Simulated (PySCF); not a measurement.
# One shape, several levels: ZnAlH3O (SMILES [OH][AlH][ZnH])

Aim: a comparison of 3 runs (BLYP/x2c-SVPall, BLYP/x2c-TZVPall, BLYP/x2c-TZVPPall) of ZnAlH3O. Input form: a Python script.

Program for the calculation: PySCF 2.14.0.

## (1) Starting point

ZnAlH3O: 6 atoms, total charge 0, spin state singlet. As SMILES, `[OH][AlH][ZnH]`. The shape comes from GFN2-xTB, which is rough for such elements, and wasn't checked as a minimum. This is one conformer, not always the lowest.

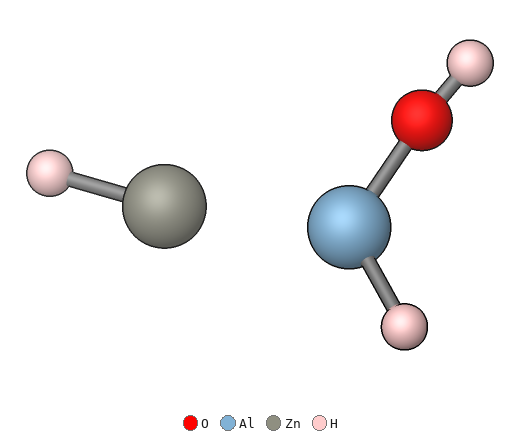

Viewed from a chosen angle; oxygen red, aluminium light blue, zinc grey, hydrogen pink.

## (2) A single-point energy at BLYP/x2c-SVPall (sfX2C) (run 1)

mol.xyz

```xyz
6

O     -1.340940    -0.558630    -0.769130
Al    -0.108520     0.521700    -0.580810
Zn     1.366890     0.005720     1.322370
H     -2.077920    -1.126140    -0.962690
H     -0.008870     1.697680    -1.609220
H      2.169360    -0.540320     2.599480
```

calc.py

```python
from pyscf import gto, dft

mol = gto.M(
    atom='mol.xyz',
    max_memory=1860,
    basis='x2c-svpall',
    charge=0,
    verbose=3,
)

mf = dft.RKS(mol, xc='blyp')
mf = mf.x2c()
mf.grids.level = 4
mf.conv_tol = 1e-10
mf.kernel()
if not mf.converged:
    mf = mf.newton().run(mf.mo_coeff, mf.mo_occ)

energy = mf.e_tot
print(f'total energy: {energy:.8f} hartree')
```

Run with:

```
OMP_NUM_THREADS=1 python calc.py
```

The program printed:

```text
converged SCF energy = -2115.51129583595
total energy: -2115.51129584 hartree
```

Run time: 25 s. Hardware: 1 thread of Intel Xeon at 2.50GHz (Skylake/Cascade Lake), shared host; peak memory 0.43 GiB.

## (3) A single-point energy at BLYP/x2c-TZVPall (sfX2C) (run 2)

job.py

```python
# [OH][AlH][ZnH]
from pyscf import gto, dft

molecule = gto.M(
    atom='''
O     -2.534009    -1.055658    -1.453445
Al    -0.205073     0.985870    -1.097572
Zn     2.583048     0.010809     2.498917
H     -3.926700    -2.128096    -1.819220
H     -0.016762     3.208150    -3.040985
H      4.099496    -1.021057     4.912305
''',
    basis='x2c-tzvpall',
    unit='bohr',
    verbose=4,
    charge=0,
    spin=0,
    max_memory=1860,
)

calc0 = dft.RKS(molecule, xc='blyp')
calc0 = calc0.sfx2c1e()
calc0.grids.level = 4
calc0.conv_tol = 1e-10
calc0.kernel()
if not calc0.converged:
    calc0 = calc0.newton().run(calc0.mo_coeff, calc0.mo_occ)

etot = calc0.e_tot
print('E(%s) = %.9f' % ('BLYP', etot))
```

Run with:

```
OMP_NUM_THREADS=1 python job.py
```

The program printed:

```text
PySCF version 2.14.0

[... 86 lines left out ...]
converged SCF energy = -2116.03746507891
E(BLYP) = -2116.037465079
```

It took 46 s on 1 thread of Intel Xeon at 2.50GHz (Skylake/Cascade Lake), shared host; peak memory 0.82 GiB.

## (4) A single-point energy at BLYP/x2c-TZVPPall (sfX2C) (run 3)

job.py

```python
from pyscf import gto, dft

molecule = gto.M(
    atom=[
    ('O', (-1.340940, -0.558630, -0.769130)),
    ('Al', (-0.108520, 0.521700, -0.580810)),
    ('Zn', (1.366890, 0.005720, 1.322370)),
    ('H', (-2.077920, -1.126140, -0.962690)),
    ('H', (-0.008870, 1.697680, -1.609220)),
    ('H', (2.169360, -0.540320, 2.599480)),
],
    verbose=3,
    max_memory=1860,
    basis='x2c-tzvppall',
)

myscf = dft.RKS(molecule)
myscf.xc = 'blyp'
myscf = myscf.x2c()
myscf.conv_tol = 1e-10
myscf.grids.level = 4
myscf.kernel()
if not myscf.converged:
    myscf = myscf.newton().run(myscf.mo_coeff, myscf.mo_occ)

etot = myscf.e_tot
print('Final energy', etot)
```

Run with:

```
OMP_NUM_THREADS=1 python job.py
```

The program printed:

```text
converged SCF energy = -2116.03998360011
Final energy -2116.039983600106
```

Run time: 76 s. Hardware: 1 thread of Intel Xeon at 2.50GHz (Skylake/Cascade Lake), shared host; peak memory 1.6 GiB.

## (5) All runs side by side

| run | level | energy (Eh) | dipole moment (D) | HOMO energy (eV) | LUMO energy (eV) | wall time |
| --- | --- | --- | --- | --- | --- | --- |
| 1 | BLYP/x2c-SVPall (sfX2C) | -2115.511296 | 1.61 | -5.07 | -1.93 | 25 s |
| 2 | BLYP/x2c-TZVPall (sfX2C) | -2116.037465 | 1.36 | -5.26 | -2.25 | 46 s |
| 3 | BLYP/x2c-TZVPPall (sfX2C) | -2116.039984 | 1.32 | -5.26 | -2.26 | 76 s |

## (6) What came out

| quantity | value |
| --- | --- |
| run 3: total energy | -2116.03998 Eh |
| run 3: dipole moment | 1.32 D |
| run 3: HOMO energy | -5.26 eV |
| run 3: LUMO energy | -2.26 eV |
| run 3: HOMO–LUMO gap | 3.01 eV |

In words: The dipole moment (its size) runs from 1.32 D (BLYP/x2c-TZVPPall) to 1.61 D (BLYP/x2c-SVPall). The HOMO–LUMO gap runs from 3.01 eV (BLYP/x2c-TZVPPall) to 3.14 eV (BLYP/x2c-SVPall). All runs together took 2.4 min, the longest 76 s.
